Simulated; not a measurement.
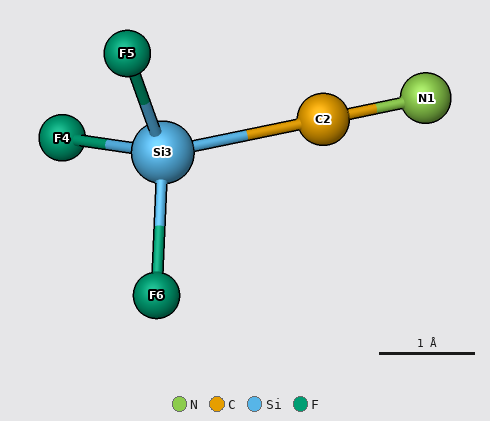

Fig. 1: The structure as given in the input (ball-and-stick view, seen at a tilt; atoms are numbered from 1 in the order of the input). Bond lengths as drawn: C–N 1.17 Å, C–Si 1.83 Å and F–Si 1.61 Å.

**Geometry relaxation, with input and output: CF3NSi**

- system: CF3NSi
- method: RKS PBE0-D4/def2-SVPD

Figures and captions count atoms from 1; the log counts them from 0 in places.

### Input
```yaml
crystal:
  periodic: [false, false, false]
  atoms:
    - { symbol: "N", position_ang: [2.179306, -0.727047, 0.916266] }
    - { symbol: C, position_ang: [1.14942, -0.384577, 0.478784] }
    - { symbol: Si, position_ang: [-0.464028, 0.14465, -0.20805] }
    - { symbol: F, position_ang: [-1.340064, -1.154581, -0.593723] }
    - { symbol: F, position_ang: [-0.222812, 1.038517, -1.530019] }
    - { symbol: F, position_ang: [-1.259822, 1.018938, 0.890643] }
basis:
  gaussian: { orbitals: def2-SVPD }
hamiltonian:
  xc: pbe0
  dispersion: d4
output:
  forces: true
relax:
  f_tol: 0.003
  max_steps: 120
```

Machine: 1 thread of Arm Neoverse N1, 98 GiB of memory available, shared host.

Launch command:
```bash
dft run input.yaml --threads 1 --pin off --max-ram 2560MiB --backend cpu --events-out ev --progress --plain --runs-dir out
```

### What the program printed
```
The last accepted step is kept in [file] (removed where the run ends without a failure and the disk answers)
Engine: dft, aarch64-unknown-linux-gnu
Functional definition: PBE0
  parameter a = 0.25
  parameter kappa = 0.804
  parameter beta = 0.06672455060314922
  exchange = (1 - a)*pbe_x(kappa = kappa, mu = beta*pi^2/3) + a*exact_x
  correlation = pbe_c(beta = beta)
1144 factors; their error is unknown
mean field evaluation 1: about -18529.4083 eV, gradient 5.8e1 eV
mean field evaluation 2: about -18517.3660 eV, gradient 9.9e1 eV
mean field evaluation 4: about -18535.2967 eV, gradient 4.3e0 eV
mean field evaluation 8: about -18535.3326 eV, gradient 4.1e-2 eV
mean field evaluation 16: about -18535.4563 eV, gradient 6.7e-5 eV
mean field -18535.45630485 eV, -681.1654554198 hartree, gradient 6.7e-5 eV, S^2 0.000000; 0 other end points of the search recorded, 0 dependent functions left out
the calculation of the forces begins
reference -18535.45634158 eV, -681.1654567695 hartree; 27, 27 occupied and 106, 106 virtual orbitals, 1144 factors
relax step   1: F+E_penalty+E_count = -18535.56900886 eV  Δ(F+E_penalty+E_count) = +0.000e0 eV  max|allowed force component| = 1.454e0 eV/Å  Δτ_max = 0.0000 Å  (26 SCF iters, accepted)
these checks for a lower state are left out or cut short: starts, cluster_reference, orbital_swaps, neighbouring_geometries, increment
1144 factors; their error is unknown
mean field -18535.48183419 eV, -681.1663936055 hartree, gradient 2.2e-5 eV, S^2 0.000000; 0 other end points of the search recorded, 0 dependent functions left out
the calculation of the forces begins
reference -18535.48187081 eV, -681.1663949515 hartree; 27, 27 occupied and 106, 106 virtual orbitals, 1144 factors
relax step   2: F+E_penalty+E_count = -18535.59493461 eV  Δ(F+E_penalty+E_count) = -2.593e-2 eV  max|allowed force component| = 3.267e-1 eV/Å  Δτ_max = 0.0172 Å  (31 SCF iters, accepted)
these checks for a lower state are left out or cut short: starts, cluster_reference, orbital_swaps, neighbouring_geometries, increment
1144 factors; their error is unknown
mean field -18535.48804417 eV, -681.1666218183 hartree, gradient 2.2e-5 eV, S^2 0.000000; 0 other end points of the search recorded, 0 dependent functions left out
the calculation of the forces begins
reference -18535.48808082 eV, -681.1666231650 hartree; 27, 27 occupied and 106, 106 virtual orbitals, 1144 factors
relax step   3: F+E_penalty+E_count = -18535.60135009 eV  Δ(F+E_penalty+E_count) = -6.415e-3 eV  max|allowed force component| = 3.515e-2 eV/Å  Δτ_max = 0.0096 Å  (31 SCF iters, accepted)
these checks for a lower state are left out or cut short: starts, cluster_reference, orbital_swaps, neighbouring_geometries, increment
1144 factors; their error is unknown
mean field evaluation 32: about -18535.4881 eV, gradient 9.7e-2 eV
mean field -18535.48806755 eV, -681.1666226774 hartree, gradient 5.3e-5 eV, S^2 0.000000; 0 other end points of the search recorded, 0 dependent functions left out
the calculation of the forces begins
reference -18535.48810420 eV, -681.1666240243 hartree; 27, 27 occupied and 106, 106 virtual orbitals, 1144 factors
relax step   4: F+E_penalty+E_count = -18535.60137593 eV  Δ(F+E_penalty+E_count) = -2.584e-5 eV  max|allowed force component| = 1.352e-2 eV/Å  Δτ_max = 0.0006 Å  (21 SCF iters, accepted)
these checks for a lower state are left out or cut short: starts, cluster_reference, orbital_swaps, neighbouring_geometries, increment
1144 factors; their error is unknown
mean field -18535.48807465 eV, -681.1666229383 hartree, gradient 2.3e-5 eV, S^2 0.000000; 0 other end points of the search recorded, 0 dependent functions left out
the calculation of the forces begins
reference -18535.48811130 eV, -681.1666242852 hartree; 27, 27 occupied and 106, 106 virtual orbitals, 1144 factors
relax step   5: F+E_penalty+E_count = -18535.60138557 eV  Δ(F+E_penalty+E_count) = -9.643e-6 eV  max|allowed force component| = 8.064e-4 eV/Å  Δτ_max = 0.0014 Å  (32 SCF iters, accepted)
```

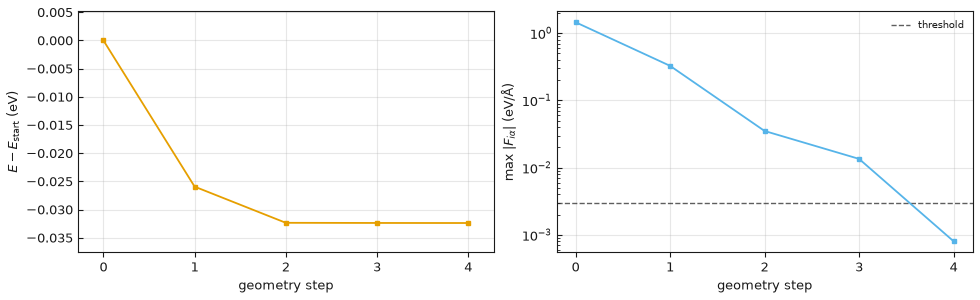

Fig. 2: Progress of the relaxation, step by step (the first geometry is step 0 here and step 1 in the log).

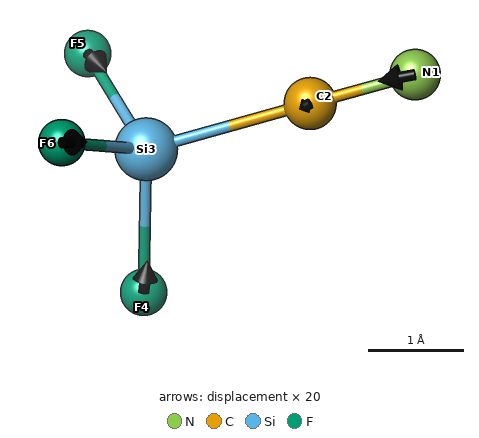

Fig. 3: The starting structure with the displacements as black arrows, magnified 20 times (ball-and-stick view, seen at a tilt). The two geometries are laid on each other by the best rigid fit. After 4 geometry steps the energy has fallen by 0.032 eV. The largest force component goes from 1.5 to 0.00081 eV/Å. The largest move after the best rigid fit is that of N1, 0.021 Å. By element the largest moves are N 0.021 Å, F 0.020 Å, C 0.007 Å. Si stays in place. Among the contacts that change: Si3–F4 1.614 → 1.595 Å, N1–C2 1.170 → 1.157 Å, C2–Si3 1.832 → 1.825 Å. (Atoms are counted from 1 in the order of the input.)

```
1144 factors; their error is unknown
mean field -18535.48807465 eV, -681.1666229383 hartree, gradient 2.2e-5 eV, S^2 0.000000; 1 other end points of the search recorded, 0 dependent functions left out
the calculation of the forces begins
reference -18535.48811130 eV, -681.1666242852 hartree; 27, 27 occupied and 106, 106 virtual orbitals, 1144 factors
Total energy: -18535.60142222 eV, -681.1707883847 hartree
Atom 0 at     2.161716    -0.719185     0.909187 Å, force    -0.000288     0.000214    -0.000097 eV/Å
Atom 1 at     1.143040    -0.384137     0.475743 Å, force     0.000806    -0.000377     0.000331 eV/Å
Atom 2 at    -0.464238     0.144274    -0.208200 Å, force    -0.000507     0.000134    -0.000251 eV/Å
Atom 3 at    -1.328815    -1.140911    -0.588844 Å, force    -0.000003     0.000228     0.000008 eV/Å
Atom 4 at    -0.222269     1.027640    -1.514032 Å, force    -0.000087    -0.000097     0.000164 eV/Å
Atom 5 at    -1.247434     1.008219     0.880047 Å, force     0.000079    -0.000103    -0.000155 eV/Å
Dipole moment:    -0.237106     0.078003    -0.100881 e Å
```

### Trajectory as extended XYZ (Å, eV, eV/Å), 5 frames, from step=1 to step=5
```
6
Properties=species:S:1:pos:R:3:forces:R:3 step=1 energy=-18535.56901
N     2.1793   -0.7270    0.9163   -1.4541   0.4873  -0.6169
C     1.1494   -0.3846    0.4788    1.2796  -0.4321   0.5421
Si   -0.4640    0.1447   -0.2081   -0.4564   0.1569  -0.1934
F    -1.3401   -1.1546   -0.5937    0.3831   0.5640   0.1683
F    -0.2228    1.0385   -1.5300   -0.1035  -0.3925   0.5807
F    -1.2598    1.0189    0.8906    0.3514  -0.3836  -0.4808
6
Properties=species:S:1:pos:R:3:forces:R:3 step=2 energy=-18535.59494
N     2.1642   -0.7218    0.9099    0.1398  -0.0430   0.0601
C     1.1472   -0.3841    0.4778   -0.2034   0.0618  -0.0876
Si   -0.4619    0.1439   -0.2072   -0.2977   0.1029  -0.1260
F    -1.3331   -1.1488   -0.5907    0.2173   0.3154   0.0954
F    -0.2214    1.0331   -1.5221   -0.0556  -0.2210   0.3267
F    -1.2530    1.0136    0.8862    0.1996  -0.2160  -0.2687
6
Properties=species:S:1:pos:R:3:forces:R:3 step=3 energy=-18535.60135
N     2.1616   -0.7207    0.9088    0.0328  -0.0079   0.0145
C     1.1437   -0.3831    0.4763   -0.0245   0.0034  -0.0113
Si   -0.4632    0.1443   -0.2077   -0.0352   0.0135  -0.0144
F    -1.3284   -1.1408   -0.5887    0.0111   0.0050   0.0047
F    -0.2232    1.0278   -1.5142    0.0049  -0.0071   0.0101
F    -1.2485    1.0084    0.8794    0.0109  -0.0069  -0.0035
6
Properties=species:S:1:pos:R:3:forces:R:3 step=4 energy=-18535.60138
N     2.1617   -0.7205    0.9089   -0.0004   0.0027   0.0003
C     1.1435   -0.3832    0.4761    0.0045  -0.0056   0.0011
Si   -0.4637    0.1444   -0.2079   -0.0135   0.0059  -0.0053
F    -1.3283   -1.1408   -0.5886    0.0027  -0.0023   0.0011
F    -0.2229    1.0277   -1.5141    0.0037  -0.0004   0.0004
F    -1.2482    1.0083    0.8795    0.0030  -0.0004   0.0025
6
Properties=species:S:1:pos:R:3:forces:R:3 step=5 energy=-18535.60139
N     2.1617   -0.7192    0.9092   -0.0003   0.0002  -0.0001
C     1.1430   -0.3841    0.4757    0.0008  -0.0004   0.0003
Si   -0.4642    0.1443   -0.2082   -0.0005   0.0001  -0.0003
F    -1.3288   -1.1409   -0.5888    0.0000   0.0002   0.0000
F    -0.2223    1.0276   -1.5140   -0.0001  -0.0001   0.0002
F    -1.2474    1.0082    0.8800    0.0001  -0.0001  -0.0002
```

### Summary

```tsv
quantity	value
outcome	converged
total energy	−18535.6014 eV
mean-field energy	−18535.4881 eV
largest force (length of the vector) at the end	0.001 eV/Å
wall time	57 s
peak memory	0.29 GiB
```
